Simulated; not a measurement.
# WS: magnetic order and moments

Aim, for WS: relax the cell, then find which magnetic order is lowest.

Computed with an electronic-structure code (DFT PBE, scalar-relativistic, plane waves, PAW for the base; runs at other levels say so in their headings and inputs, unless a step's input says otherwise).

1 further run of the same task is left out (for a known fault of the program).

### Step 1. The structure to begin with

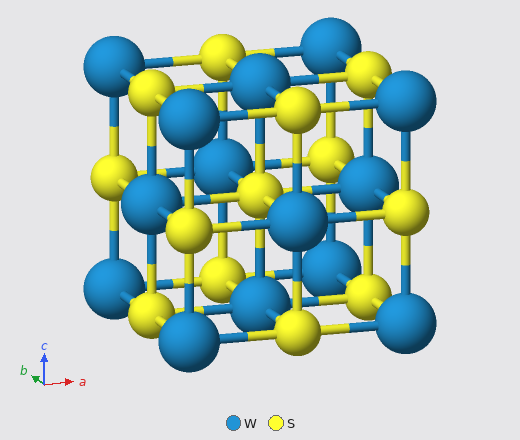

The starting structure, seen slightly off an axis (tungsten blue, sulfur yellow). Atoms on the faces are drawn again on the opposite ones. The cell drawn here is the conventional one.

Coordinates:

```xyz
2
Lattice="0.0000 2.3861 2.3861 2.3861 0.0000 2.3861 2.3861 2.3861 0.0000" Properties=species:S:1:pos:R:3 pbc="T T T"
W     0.0000    0.0000    0.0000
S     2.3861    2.3861    2.3861
```

The structure is invented: a known structure type filled with these elements, not a reported compound.

### Step 2. Quick check of gap, pressure and forces

File input.yaml:

```yaml
crystal:
  lattice:
    - [0.0, 2.3861270888, 2.3861270888]
    - [2.3861270888, 0.0, 2.3861270888]
    - [2.3861270888, 2.3861270888, 0.0]
  atoms:
    - { symbol: W, position: [0.0, 0.0, 0.0], spin: 1.0 }
    - { symbol: S, position: [0.5, 0.5, 0.5] }
basis:
  ecutwfc: 420
kpoints:
  mp_grid: { grid: [6, 6, 6] }
hamiltonian:
  xc: pbe
scf:
  occupations: { method: gaussian, width: 0.1 }
  lower_state_search: "off"
output:
  forces: true
  stress: true
  eigenvalues: true
  populations: true
magnetization:
  spin_polarized: true
```

The run is started by

```console
> dft run input.yaml --threads 1 --pin off --max-ram 2560MiB --backend cpu --events-out ev --progress --plain --runs-dir out
```

What it wrote (excerpt; [...] marks lines left out):

```text
[...]
SCF converged after 18 iterations
Magnetization: 0.0000 μB (10.0000 up, 10.0000 down)
Absolute magnetization: 0.0000 μB (∫|ρ↑−ρ↓|, with the PAW one-centre terms)
Spin contamination: 0.0000 ħ² per cell (⟨S²⟩ above its minimum at these occupations)
Per-site moments (μB) at R_I (Å): [(2.538079773900479e-6, 0.98427742413), (1.6318482979145065e-7, 0.98427742413)]
Free energy (F): -11285.134933 eV
[...]
E sigma→0 (E₀):  -11285.127708 eV
Entropy (-TS):   -0.014449 eV (-7.225 meV/atom)
Fermi energy:    20.585636 eV
[...]
--- Forces (eV/Å), atoms counted from 1 ---
  atom   1  W     -0.00000000     0.00000000    -0.00000000
  atom   2  S      0.00000000     0.00000000    -0.00000000
[...]
--- Stress (GPa, compression-positive) ---
       28.890626       0.000000       0.000000
        0.000000      28.890626       0.000000
        0.000000       0.000000      28.890626
  P = ⅓ Tr σ = 28.8906 GPa (288.906 kbar)
--- Band table (eV; the first three rows and the last of 32) ---
  k-point 0 ↑: bands = ["-54.1960", "-18.4837", "-18.4837", "-18.4837", "2.4133", "16.9899", "16.9899", "16.9899", "17.2575", "17.2575", "17.2575", "17.9264", "17.9264", "23.7145", "28.4511"]
[...]
--- Löwdin populations: 2 sites ---
  site symbol       q [e]    m [muB]
     0      W     13.8716     0.0000
     1      S      5.8636     0.0000
  spilling = 0.013237 (of n_electrons = 20.000000)
```

Run time: 1.6 s. Hardware: 1 thread of Intel Xeon 6975P-C (Granite Rapids), shared host; peak memory 0.34 GiB.

Per atom:

```
atom  Löwdin electrons
  W1             13.87
  S2              5.86
```

The Löwdin counts miss 0.26 of the 20 electrons, which the atomic orbitals do not span, so they are no charges.

Read-out: pressure 28.9 GPa, largest force 0.00 eV/Å, gap on this mesh none (metal). Stress or forces are large, so a loose relaxation on a coarse mesh comes first.

### Step 3. A loose first relaxation

File input.yaml:

```yaml
crystal:
  lattice:
    - [0.0, 2.3861270888, 2.3861270888]
    - [2.3861270888, 0.0, 2.3861270888]
    - [2.3861270888, 2.3861270888, 0.0]
  atoms:
    - { symbol: W, position: [0.0, 0.0, 0.0] }
    - { symbol: S, position: [0.5, 0.5, 0.5] }
basis:
  ecutwfc: 420
kpoints:
  mp_grid: { grid: [8, 8, 8] }
hamiltonian:
  xc: pbe
scf:
  occupations: { method: gaussian, width: 0.1 }
output:
  forces: true
  stress: true
  eigenvalues: true
relax:
  adjacent_minimum: "off"
  f_tol: 0.05
  max_steps: 80
  cell: { stress_tol: 0.5 }
```

The run is started by

```console
> dft run input.yaml --threads 1 --pin off --max-ram 2560MiB --backend cpu --events-out ev --progress --plain --runs-dir out
```

What it wrote:

```text
Warning: RAYON_NUM_THREADS=1 ignored (pool sized by the plan → 1); use --threads N
Engine: dft, x86_64-unknown-linux-gnu
Pseudopotentials: kind: paw
Pseudopotential: W, paw, valence charge 14, recommended cutoff 420 eV (normal), W.paw
Pseudopotential: S, paw, valence charge 6, recommended cutoff 420 eV (normal), S.paw
Functional definition: PBE
  parameter kappa = 0.804
  parameter beta = 0.06672455060314922
  exchange = pbe_x(kappa = kappa, mu = beta*pi^2/3)
  correlation = pbe_c(beta = beta)
Crystal: 2 atoms, lattice volume = 27.171 Å³
Basis set: ecut = 420 eV, 531 PW (Γ), exchange–correlation on 48×48×48 points (8 copies of the dense FFT grid, shifted against one another)
Bands: 14, of which v1, the nominal top of the filled ones, is band 10 counted from 1 (9 counted from 0)
Symmetry: 48 space group operations
Space group: Fm-3m (ITA 225), of the structure as read, at distance tolerance 3.0e-5 Å
k-points: 29 of 512
Non-local potential: W, projectors of the file, l = 0: 3, l = 1: 2, l = 2: 2, l = 3: 1
Non-local potential: S, projectors of the file, l = 0: 2, l = 1: 2, l = 2: 2
PAW form: soft (Blöchl's): semilocal exchange-correlation on the pseudo side does not see the compensation charge
PAW one-centre angular grid: W, 590 points (default); XC on 64 Gauss nodes
PAW one-centre angular grid: S, 110 points (default); XC on 64 Gauss nodes
Initial density: superposition of atomic densities (neutral atoms: chi_scale 0, normalization atom), corrected by the library's trained network
Initial wavefunctions: pseudopotential atomic-orbital guess
Functional: x = pbe(κ = 0.804, μ = 0.2195149727645171), c = pbe(β = 0.06672455060314922)
SCF iter   1: F=—  HF=-11285.135950 eV  |F-HF|=—  |Δ(HF+E_count)|=         —  Δρ=4.09e-3  dr2=6.14e-3  ethr=1.77e-3  ⟨swp⟩=5.0  Hψ=2316  notcnv=0
preconditioner: auto → none  [metal: Δε(μ)=0.030 eV  Ē_g=9.671 eV  σ=0.100 eV  W_gap=0.17  n_scr=8 (ndim 8)  ℏωp=24.7 eV  f_vac=0.000  D(μ)=2.12/eV (n_scr^D=26)  sad-step TF]
SCF iter   2: F=—  HF=-11285.132766 eV  |F-HF|=—  |Δ(HF+E_count)|=   3.18e-3  Δρ=2.57e-3  dr2=2.53e-3  ethr=3.07e-5  ⟨swp⟩=1.0  Hψ=638  notcnv=0
SCF iter   3: F=—  HF=-11285.132531 eV  |F-HF|=—  |Δ(HF+E_count)|=   2.35e-4  Δρ=2.67e-4  dr2=2.69e-5  ethr=1.26e-5  ⟨swp⟩=2.0  Hψ=554  notcnv=0
SCF iter   4: F=—  HF=-11285.132533 eV  |F-HF|=—  |Δ(HF+E_count)|=   2.06e-6  Δρ=4.92e-5  dr2=6.77e-7  ethr=1.35e-7  ⟨swp⟩=2.0  Hψ=585  notcnv=0
iter 5 did not close the SCF: its close was put off for the readings that it lacked (scf_convergence_deferred on its scf_iter line)
SCF iter   5: F=-11285.132534 eV  HF=-11285.132534 eV  |F-HF|=2.85e-9  |Δ(HF+E_count)|=   7.40e-7  Δρ=6.04e-6  dr2=4.81e-9  ethr=3.38e-9  ⟨swp⟩=2.0  Hψ=561  notcnv=0
SCF iter   6: F=-11285.132534 eV  HF=-11285.132534 eV  |F-HF|=1.47e-10  |Δ(HF+E_count)|=   5.77e-9  Δρ=1.34e-6  dr2=2.60e-10  ethr=2.40e-11  ⟨swp⟩=2.1  Hψ=1383  notcnv=0
SCF 1 converged in 6 iterations: F = -11285.132534 eV  dr2 = 2.60e-10
relax step   1: F+E_penalty+E_count = -11285.13253394 eV  Δ(F+E_penalty+E_count) = +0.000e0 eV  max|allowed force component| = 2.077e-29 eV/Å  Δτ_max = 0.0000 Å  P = +27.955 GPa  Ω = 27.171 Å³  (6 SCF iters, dr2 threshold 1.00e-7 eV, accepted)
Crystal: 2 atoms, lattice volume = 30.545 Å³
Basis set: ecut = 420 eV, 609 PW (Γ), exchange–correlation on 48×48×48 points (8 copies of the dense FFT grid, shifted against one another)
Initial density: handed on by an earlier stage of this run
Initial wavefunctions: those handed on with the density
iter 1 solved again at ethr=3.64e-5 eV; its pass at ethr=3.10e-3 eV (dr2=7.29e-3 eV) is discarded
SCF iter   1: F=—  HF=-11285.383468 eV  |F-HF|=—  |Δ(HF+E_count)|=         —  Δρ=4.51e-3  dr2=7.43e-3  ethr=3.64e-5  ⟨swp⟩=1.1  Hψ=2649  notcnv=0
preconditioner: auto → Kerker (q_TF=auto, 2.542 Å⁻¹)  [metal: Δε(μ)=0.075 eV  Ē_g=8.766 eV  σ=0.100 eV  W_gap=0.36  n_scr=14 (ndim 8)  ℏωp=23.3 eV  f_vac=0.000  D(μ)=2.78/eV (n_scr^D=26)]
SCF iter   2: F=—  HF=-11285.382108 eV  |F-HF|=—  |Δ(HF+E_count)|=   1.36e-3  Δρ=2.60e-3  dr2=2.19e-3  ethr=3.64e-5  ⟨swp⟩=1.5  Hψ=452  notcnv=0
SCF iter   3: F=—  HF=-11285.381841 eV  |F-HF|=—  |Δ(HF+E_count)|=   2.68e-4  Δρ=7.30e-4  dr2=1.77e-4  ethr=1.10e-5  ⟨swp⟩=1.8  Hψ=479  notcnv=0
SCF iter   4: F=—  HF=-11285.381828 eV  |F-HF|=—  |Δ(HF+E_count)|=   1.30e-5  Δρ=1.48e-4  dr2=4.92e-6  ethr=8.84e-7  ⟨swp⟩=2.1  Hψ=576  notcnv=0
SCF iter   5: F=-11285.381831 eV  HF=-11285.381831 eV  |F-HF|=8.88e-8  |Δ(HF+E_count)|=   3.05e-6  Δρ=2.62e-5  dr2=1.12e-7  ethr=1.00e-9  ⟨swp⟩=3.6  Hψ=1795  notcnv=0
SCF 2 converged in 5 iterations: F = -11285.381831 eV  dr2 = 1.12e-7
relax step   2: F+E_penalty+E_count = -11285.38183098 eV  Δ(F+E_penalty+E_count) = -2.493e-1 eV  max|allowed force component| = 1.413e-30 eV/Å  Δτ_max = 0.0000 Å  P = -1.128 GPa  Ω = 30.545 Å³  energy of the carried Pulay correction = -1.018e-3 eV  (5 SCF iters, dr2 threshold 2.00e-7 eV, accepted)
Crystal: 2 atoms, lattice volume = 30.399 Å³
iter 1 solved again at ethr=5.68e-8 eV; its pass at ethr=3.10e-3 eV (dr2=1.14e-5 eV) is discarded
SCF iter   1: F=—  HF=-11285.382514 eV  |F-HF|=—  |Δ(HF+E_count)|=         —  Δρ=1.63e-4  dr2=8.15e-6  ethr=5.68e-8  ⟨swp⟩=2.1  Hψ=2496  notcnv=0
preconditioner: auto → Kerker (q_TF=auto, 2.544 Å⁻¹)  [metal: Δε(μ)=0.083 eV  Ē_g=8.816 eV  σ=0.100 eV  W_gap=0.40  n_scr=14 (ndim 8)  ℏωp=23.3 eV  f_vac=0.000  D(μ)=2.80/eV (n_scr^D=26)]
SCF iter   2: F=—  HF=-11285.382487 eV  |F-HF|=—  |Δ(HF+E_count)|=   2.69e-5  Δρ=9.62e-5  dr2=2.54e-6  ethr=4.07e-8  ⟨swp⟩=1.3  Hψ=437  notcnv=0
SCF iter   3: F=—  HF=-11285.382487 eV  |F-HF|=—  |Δ(HF+E_count)|=   4.58e-7  Δρ=2.44e-5  dr2=2.04e-7  ethr=1.00e-9  ⟨swp⟩=3.5  Hψ=1502  notcnv=0
SCF iter   4: F=-11285.382487 eV  HF=-11285.382487 eV  |F-HF|=3.56e-9  |Δ(HF+E_count)|=   1.35e-8  Δρ=6.05e-6  dr2=8.41e-9  ethr=1.00e-9  ⟨swp⟩=4.1  Hψ=1288  notcnv=0
SCF 3 converged in 4 iterations: F = -11285.382487 eV  dr2 = 8.41e-9
relax step   3: F+E_penalty+E_count = -11285.38248653 eV  Δ(F+E_penalty+E_count) = -6.556e-4 eV  max|allowed force component| = 2.597e-30 eV/Å  Δτ_max = 0.0000 Å  P = -0.212 GPa  Ω = 30.399 Å³  energy of the carried Pulay correction = -9.767e-4 eV  (4 SCF iters, dr2 threshold 2.00e-7 eV, accepted)
Initial wavefunctions: pseudopotential atomic-orbital guess (no wavefunctions were taken with the density)
iter 1 solved again at ethr=2.42e-8 eV; its pass at ethr=3.10e-3 eV (dr2=4.83e-6 eV) is discarded
SCF iter   1: F=—  HF=-11285.383480 eV  |F-HF|=—  |Δ(HF+E_count)|=         —  Δρ=2.91e-4  dr2=1.75e-6  ethr=2.42e-8  ⟨swp⟩=3.1  Hψ=3469  notcnv=0
preconditioner: auto → Kerker (q_TF=auto, 2.544 Å⁻¹)  [metal: Δε(μ)=0.083 eV  Ē_g=8.815 eV  σ=0.100 eV  W_gap=0.40  n_scr=14 (ndim 8)  ℏωp=23.3 eV  f_vac=0.000  D(μ)=2.79/eV (n_scr^D=26)]
SCF iter   2: F=—  HF=-11285.383489 eV  |F-HF|=—  |Δ(HF+E_count)|=   9.15e-6  Δρ=1.51e-4  dr2=4.70e-7  ethr=8.75e-9  ⟨swp⟩=1.1  Hψ=409  notcnv=0
SCF iter   3: F=—  HF=-11285.383502 eV  |F-HF|=—  |Δ(HF+E_count)|=   1.31e-5  Δρ=4.10e-6  dr2=2.23e-9  ethr=2.35e-9  ⟨swp⟩=2.6  Hψ=708  notcnv=0
SCF iter   4: F=-11285.383502 eV  HF=-11285.383502 eV  |F-HF|=4.06e-10  |Δ(HF+E_count)|=  4.71e-10  Δρ=1.31e-6  dr2=1.33e-10  ethr=1.00e-11  ⟨swp⟩=4.6  Hψ=1418  notcnv=0
SCF 4 converged in 4 iterations: F = -11285.383502 eV  dr2 = 1.33e-10
relax step   4: F+E_penalty+E_count = -11285.38350226 eV  Δ(F+E_penalty+E_count) = -1.016e-3 eV  max|allowed force component| = 3.681e-30 eV/Å  Δτ_max = 0.0000 Å  P = -0.204 GPa  Ω = 30.399 Å³  stress off target by 2.04e-1 GPa  SCF on the basis re-selected at this cell (its energy is not comparable with the rows above)  (4 SCF iters)
basis re-selected at this cell: Δ(F+E_penalty+E_count) = -1.016e-3 eV, ΔP = +0.007 GPa vs the last step (what re-selecting the basis moved, of the pressure what is left beyond the Pulay correction that the steps carried, after the strain that the cell walked since its last selection, with what the two solves' SCF thresholds leave and, on support functions, any second-order correction that the steps lacked; it is no measure of the basis error at this ecutwfc). This SCF's stress stands 2.04e-1 GPa from its target on what of the cell is left free (relax.cell.stress_tol is 5.00e-1 GPa) and its largest allowed force component is 3.68e-30 eV/Å (relax.f_tol is 5.00e-2 eV/Å): within both
SCF converged after 4 iterations
Free energy (F): -11285.383502 eV
Harris-Foulkes:  -11285.383502 eV  (|F-HF|=4.06e-10)
Internal energy: -11285.369533 eV  (E = F + TS)
E sigma→0 (E₀):  -11285.376518 eV
Entropy (-TS):   -0.013970 eV (-6.985 meV/atom)
Fermi energy:    18.033627 eV
--- Per-component energies (eV) ---
  E_band       = -100.761843
  E_kinetic    = 563.729496
  E_local      = -842.141710  (includes V_loc(G=0)·N_el)
  E_nonlocal   = 30.618692
  E_hartree    = 303.010380
  E_xc         = -364.813748
  E_vxc        = -327.545669  (∫ρ·V_xc dr)
  E_paw        = -9163.879885  (= ΣΔE_a)
  E_vpaw       = -131.443300  (= ΣTr[D̂ρ^β])
  E_aug_tail   = -0.000057  (compensation charges beyond the density's cutoff)
  E_ewald      = -1811.892701
  E_smearing   = -0.013970  (= −TS)
  E_closure    = 0.000000  (closes the sum)
  Σ components = -11285.383502   (vs F -11285.383502, Δ=0.00e0)
--- Forces (eV/Å), atoms counted from 1 ---
  atom   1  W     -0.00000000    -0.00000000    -0.00000000
  atom   2  S      0.00000000     0.00000000    -0.00000000
  max |Σ_I F_I| component: 1.18e-30 eV/Å
--- Stress (GPa, compression-positive) ---
       -0.204296       0.000000       0.000000
        0.000000      -0.204296       0.000000
        0.000000       0.000000      -0.204296
  P = ⅓ Tr σ = -0.2043 GPa (-2.043 kbar)
--- Band table (eV; the first three rows and the last of 29) ---
  k-point 0: bands = ["-56.6860", "-20.9387", "-20.9387", "-20.9387", "0.7993", "14.5605", "14.5605", "14.5605", "15.3259", "15.3259", "15.3259", "15.8679", "15.8679", "20.0903"]
  k-point 1: bands = ["-56.6851", "-20.9651", "-20.9416", "-20.9416", "1.0506", "12.9681", "13.3547", "13.3547", "15.6768", "15.6768", "16.0254", "17.3888", "17.3888", "21.1535"]
  k-point 2: bands = ["-56.6829", "-21.0284", "-20.9489", "-20.9489", "1.7360", "10.8391", "12.1305", "12.1305", "16.4950", "16.4950", "16.6437", "19.6835", "19.6835", "22.7842"]
  k-point 28: bands = ["-56.6776", "-21.0463", "-21.0463", "-21.0049", "2.7214", "10.7794", "11.0534", "11.0534", "17.2228", "17.2228", "17.9722", "19.1365", "19.5600", "25.4433"]
--- Relaxed structure (3 steps of the walk, 3 accepted, 1 SCFs on fresh bases) ---
  F+E_penalty+E_count = -11285.38350226 eV   max|allowed force component| = 3.681e-30 eV/Å   (the final SCF, on the basis selected at the relaxed cell)
  cell:  # Å, volume = 30.3990 Å³
    - [8.627798406091468e-34, 2.477098533071899, 2.477098533071898]
    - [2.477098533071898, 5.780062649815936e-34, 2.477098533071898]
    - [2.477098533071898, 2.477098533071899, 1.0204179128768542e-33]
  atoms:
    - { symbol: W, position: [-2.286886366912419e-34, 2.152363639446982e-34, 2.286886366912415e-34] }
    - { symbol: S, position: [0.5, 0.5, 0.5] }
```

Run time: 2.1 s. Hardware: 1 thread of Intel Xeon 6975P-C (Granite Rapids), shared host; peak memory 0.36 GiB.

The steps of the relaxation:

```
step  E - E(step 1) (eV/cell)  largest force component (eV/Å)  pressure (GPa)  volume (Å³)
   1                   0.0000                          0.0000           27.96        27.17
   2                  -0.2493                          0.0000           -1.13        30.55
   3                  -0.2500                          0.0000           -0.21        30.40
   4                  -0.2510                          0.0000           -0.20        30.40
```

Step 1 is the start. Step 4 repeats the geometry before it on a plane-wave basis chosen anew for that cell, so its energy need not be comparable with the rows above.

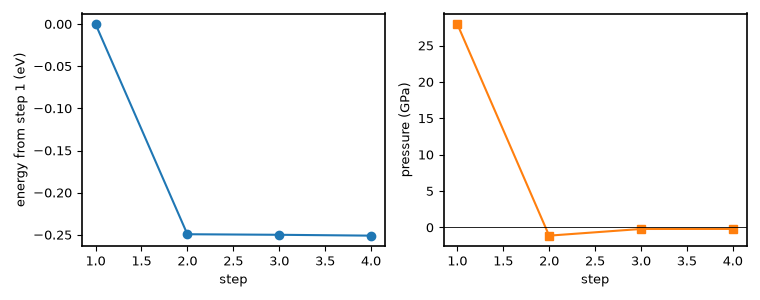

Energy and pressure along the relaxation.

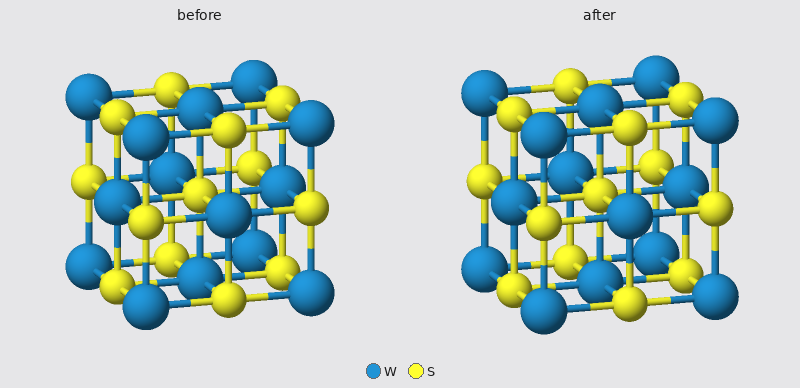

The structure before (left) and after (right) the relaxation, drawn at the same scale.

Lengths and angles in the start's conventional setting:

|  | before | after | change |
| --- | --- | --- | --- |
| a (Å) | 4.772 | 4.954 | +3.8 % |
| b (Å) | 4.772 | 4.954 | +3.8 % |
| c (Å) | 4.772 | 4.954 | +3.8 % |
| volume (Å³/atom) | 13.59 | 15.20 | +11.9 % |
| shortest distance (Å) | 2.386 | 2.477 | +3.8 % |
| space group (0.01 Å) | Fm-3m | Fm-3m | same |

Forces and stress were held to the start's 48 operations: a distortion of lower symmetry was not tested.

### Step 4. The relaxation

File input.yaml:

```yaml
crystal:
  lattice:
    - [0.0, 2.4770985331, 2.4770985331]
    - [2.4770985331, 0.0, 2.4770985331]
    - [2.4770985331, 2.4770985331, 0.0]
  atoms:
    - { symbol: W, position: [0.0, 0.0, 0.0] }
    - { symbol: S, position: [0.5, 0.5, 0.5] }
basis:
  ecutwfc: 420
kpoints:
  mp_grid: { grid: [14, 14, 14] }
hamiltonian:
  xc: pbe
scf:
  occupations: { method: gaussian, width: 0.1 }
output:
  forces: true
  stress: true
  eigenvalues: true
relax:
  adjacent_minimum: "off"
  f_tol: 0.01
  max_steps: 80
  cell: { stress_tol: 0.05 }
```

The run is started by

```console
> dft run input.yaml --threads 1 --pin off --max-ram 2560MiB --backend cpu --events-out ev --progress --plain --runs-dir out
```

What it wrote (excerpt; [...] marks lines left out):

```text
Warning: RAYON_NUM_THREADS=1 ignored (pool sized by the plan → 1); use --threads N
[...]
[... 4 set-up lines as earlier in the session ...]
[...]
Crystal: 2 atoms, lattice volume = 30.399 Å³
[...]
  F+E_penalty+E_count = -11285.36980202 eV   max|allowed force component| = 2.761e-30 eV/Å   (the final SCF, on the basis selected at the relaxed cell)
  cell:  # Å, volume = 30.4258 Å³
    - [2.5476860164477947e-35, 2.4778265345815456, 2.4778265345815456]
    - [2.4778265345815456, -8.757670681539295e-36, 2.4778265345815456]
    - [2.4778265345815456, 2.4778265345815456, -3.423453084601724e-35]
  atoms:
    - { symbol: W, position: [-2.2145426314439983e-37, 1.4552708720917705e-37, 2.973814390796226e-37] }
    - { symbol: S, position: [0.5, 0.5, 0.5] }
```

It took 4.1 s on 1 thread of Intel Xeon 6975P-C (Granite Rapids), shared host; peak memory 0.4 GiB.

The steps of the relaxation:

| step | energy from step 1 (eV/cell) | largest force component (eV/Å) | pressure (GPa) | volume (Å³) |
| --- | --- | --- | --- | --- |
| 1 | 0.0000 | 0.0000 | 0.14 | 30.40 |
| 2 | 0.0000 | 0.0000 | -0.03 | 30.43 |
| 3 | 0.0000 | 0.0000 | -0.03 | 30.43 |

Step 1 is the start. Step 3 repeats the geometry before it on a plane-wave basis chosen anew for that cell, so its energy need not be comparable with the rows above.

Lengths and angles in the start's conventional setting:

|  | before | after | change |
| --- | --- | --- | --- |
| a (Å) | 4.954 | 4.956 | 0.0 % |
| b (Å) | 4.954 | 4.956 | 0.0 % |
| c (Å) | 4.954 | 4.956 | 0.0 % |
| volume (Å³/atom) | 15.20 | 15.21 | +0.1 % |
| shortest distance (Å) | 2.477 | 2.478 | 0.0 % |
| space group (0.01 Å) | Fm-3m | Fm-3m | same |

Forces and stress were held to the start's 48 operations: a distortion of lower symmetry was not tested.

### Step 5. Start: large parallel starting moments

File input.yaml:

```yaml
crystal:
  lattice:
    - [0.0, 2.4778265346, 2.4778265346]
    - [2.4778265346, 0.0, 2.4778265346]
    - [2.4778265346, 2.4778265346, 0.0]
  atoms:
    - { symbol: W, position: [0.0, 0.0, 0.0], spin: 2.5 }
    - { symbol: S, position: [0.5, 0.5, 0.5] }
basis:
  ecutwfc: 420
kpoints:
  mp_grid: { grid: [14, 14, 14] }
hamiltonian:
  xc: pbe
scf:
  occupations: { method: gaussian, width: 0.1 }
  lower_state_search: "off"
output:
  forces: true
  stress: true
  eigenvalues: true
  populations: true
magnetization:
  spin_polarized: true
```

The run is started by

```console
> dft run input.yaml --threads 1 --pin off --max-ram 2560MiB --backend cpu --events-out ev --progress --plain --runs-dir out
```

What it wrote (excerpt; [...] marks lines left out):

```text
Warning: RAYON_NUM_THREADS=1 ignored (pool sized by the plan → 1); use --threads N
[...]
[... 4 set-up lines as earlier in the session ...]
[...]
Crystal: 2 atoms, lattice volume = 30.426 Å³
Basis set: ecut = 420 eV, 609 PW (Γ), exchange–correlation on 48×48×48 points (8 copies of the dense FFT grid, shifted against one another)
[...]
WARN: the starting moments were not kept: the SCF closed with an absolute magnetisation of 5.4e-6 μB, where they sum to 2.5 μB in size (1 site). That is at most 0.1 of that sum. Measured as dr2_m measures the in/out step, that magnetisation stands 6.6e-12 eV from none, at or under the [...]
--- Stress (GPa, compression-positive) ---
       -0.030949      -0.000000       0.000000
       -0.000000      -0.030949      -0.000000
        0.000000       0.000000      -0.030949
  P = ⅓ Tr σ = -0.0309 GPa (-0.309 kbar)
--- Band table (eV; the first three rows and the last of 208) ---
  k-point 0 ↑: bands = ["-56.7273", "-20.9778", "-20.9778", "-20.9778", "0.8008", "14.5587", "14.5587", "14.5587", "15.3030", "15.3030", "15.3030", "15.8437", "15.8437", "20.0714", "26.1171", "30.8761"]
[...]
--- Löwdin populations: 2 sites ---
  site symbol       q [e]    m [muB]
     0      W     13.7787     0.0000
     1      S      5.9905    -0.0000
  spilling = 0.011541 (of n_electrons = 20.000000)
```

It took 5.4 s on 1 thread of Intel Xeon 6975P-C (Granite Rapids), shared host; peak memory 0.41 GiB.

This run gives -5642.6818 eV/atom at zero smearing, pressure -0.03 GPa and no gap on the mesh. The moments have vanished. The log warns that the starting moments were lost.

(Part 1 of 3 ends here.)
